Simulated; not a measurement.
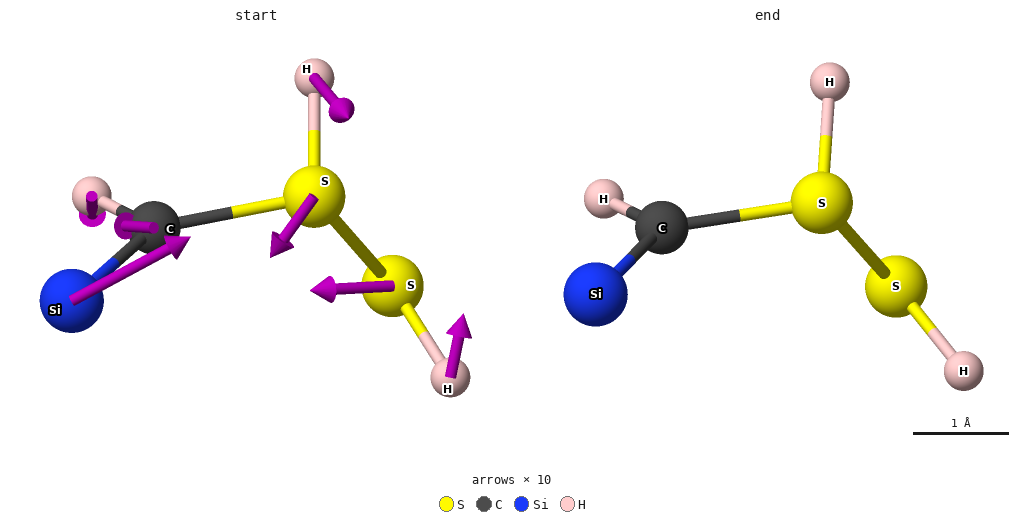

The structure of CH$_{3}$S$_{2}$Si (charge +1) before (left) and after (right) a relaxation, at one scale. The purple arrows give the displacements, 10 times their true length.

Style: ball-and-stick. Shown at a tilt.



The calculation used RKS PBE0-D4/def2-TZVP. (force threshold 0.005 eV/Å; at most 200 steps)

Question: Summarise the run.

Answer: Over 11 geometry steps the energy falls by 9.49 kJ/mol. The largest force component goes from 0.88 to 0.0025 eV/Å. The Si atom moves most after the best rigid fit: 0.14 Å. Largest moves by element: Si 0.14 Å, H 0.12 Å, S 0.10 Å, C 0.08 Å. Some distances before and after: S–S 2.159 → 2.072 Å, C–Si 1.772 → 1.744 Å, H–S 1.376 → 1.353 Å, C–H 1.114 → 1.091 Å. Among the angles between lasting bonds that change: S–C–Si 129.3° → 120.7°, Si–C–H 114.4° → 122.1°, S–S–H 92.8° → 95.4°.

Timing: the PBE0-D4/def2-TZVP run behind this (7 atoms in its input) took 53 s of wall time on 2 threads of Arm Neoverse V1. Command: `dft run in.yaml --threads 2 --pin off --events-out ev --progress --plain --max-ram 4352MiB`. The host was shared, so the time is rough. The program was a development build.
